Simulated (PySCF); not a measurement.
## Electronic structure of C6H7P3 in real space

Input file:

```
{"job": {"kind": "uv", "xc": "CAM-B3LYP", "basis": "def2-SVPD", "nstates": 8, "ntriplets": 3}, "charge": 0, "multiplicity": 1}
C     -3.500359    -0.451086     0.253103
C     -2.268720    -0.891626     0.010496
C     -1.047653    -0.098550     0.066061
P     -1.214861     1.605084     0.437462
C      0.387903     2.244710     0.443414
P      1.982155     1.630681     0.181280
C      1.779340    -0.064221    -0.180055
C      3.070911    -0.796821    -0.465146
P      0.369183    -1.076042    -0.273448
H     -3.693694     0.575575     0.521008
H     -4.353800    -1.103859     0.190971
H     -2.123582    -1.935851    -0.251344
H      0.394525     3.309348     0.673667
H      3.771671    -0.683916     0.362302
H      3.550697    -0.394760    -1.358202
H      2.888683    -1.859723    -0.622980
```

Launched as:

```sh
OMP_NUM_THREADS=1 python probes_run.py task.json out
```

Geometry: GFN2-xTB.

Level of theory: CAM-B3LYP/def2-SVPD, SCF density, gas phase in PySCF 2.14.0.

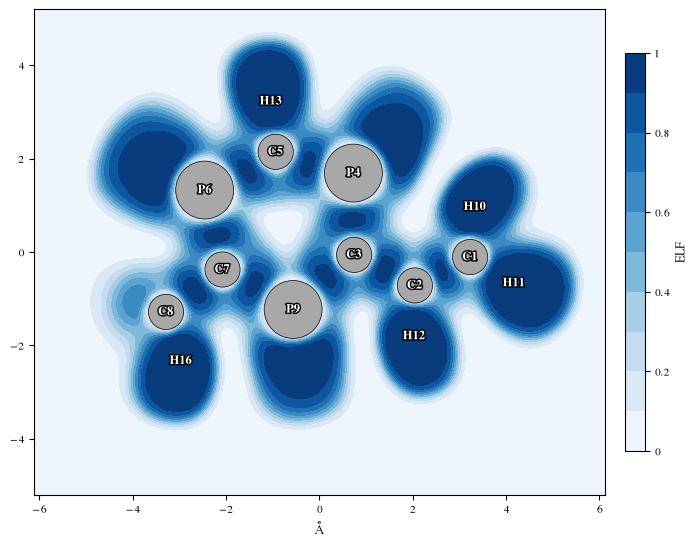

Figure 1. Electron localisation function on the plane of atoms P4, C3 and P9. Grey discs cover the atomic cores.

Interpret the plot.

Answer.
- The section cuts through C, P and H sites.
- C–C (1.33 Å): the ELF peaks at about 0.95 between the atoms: a multiple bond.
- C–P (1.73 Å): the ELF peaks at about 0.95 between the atoms, as expected for a covalent bond.
- C–H (1.08 Å): the ELF climbs to about 1 towards the hydrogen, as it does in any bond to H (an ordinary covalent bond to hydrogen).
- C–C (1.46 Å): the ELF peaks at about 0.95 between the atoms (localised, covalent bonding).
- C–C (1.51 Å): the ELF peaks at about 0.95 between the atoms (a shared electron pair).
- The ELF also peaks beside P9, P6 and P4, away from the bonds: lone-pair regions.

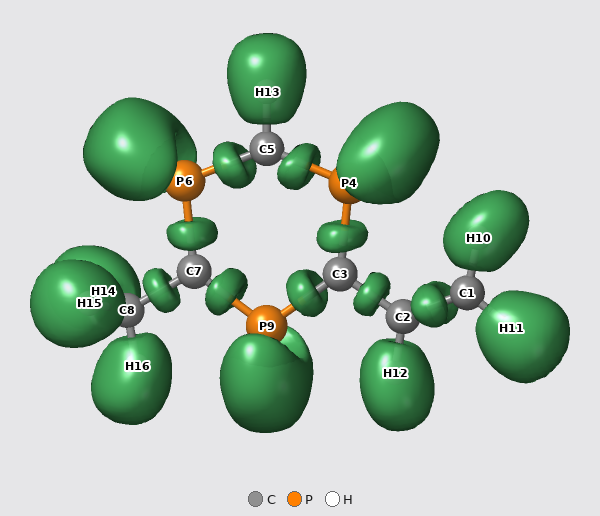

Figure 2. Isosurface of the electron localisation function at 0.8 (green), seen at a tilt. Core shells and regions of very low density are left out.

Identify the bonds, lone pairs and shells in this picture.

Answer. The surface consists of three regions between bonded C–C atoms (shared pairs), six regions between bonded C–P atoms (shared pairs), seven regions around hydrogen nuclei and three lobes on P, pointing away from the bonds (lone pairs).

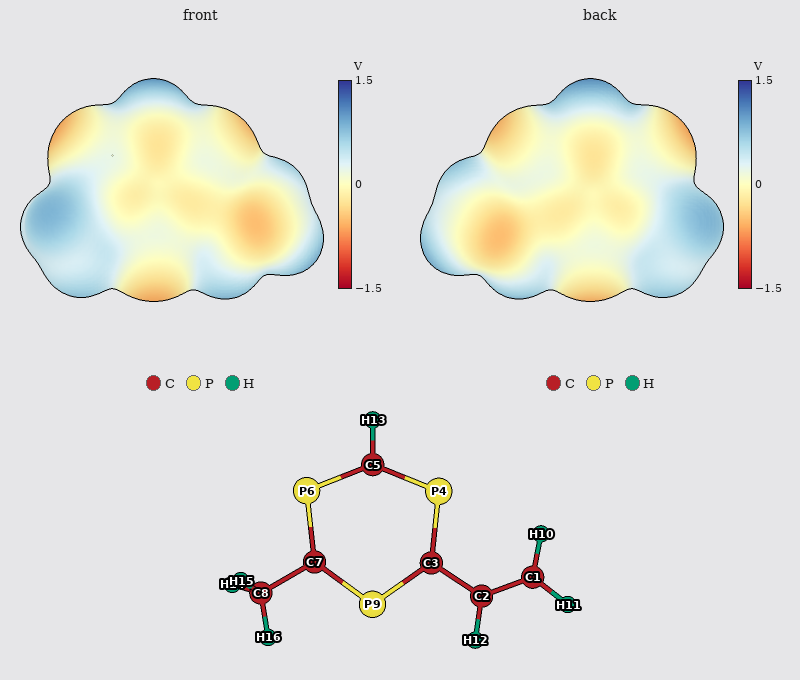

Figure 3. The molecular electrostatic potential painted on the density surface at 0.002 e/bohr³, seen from the front and from behind; red is negative and blue positive. The bare structure is drawn below in the same view.

Describe the electrostatic potential map.

Answer. The most negative region (about −0.6 V, or −14 kcal/mol for a unit charge) lies over P6 and P9, the most positive (about +1.0 V, or +23 kcal/mol for a unit charge) over H13.

What dipole moment does the calculation give?

Answer. Its dipole moment is 0.39 D.

The TDDFT CAM-B3LYP/def2-SVPD run behind this (16 atoms in its input) took 3.2 min of wall time on one thread (processor not recorded).
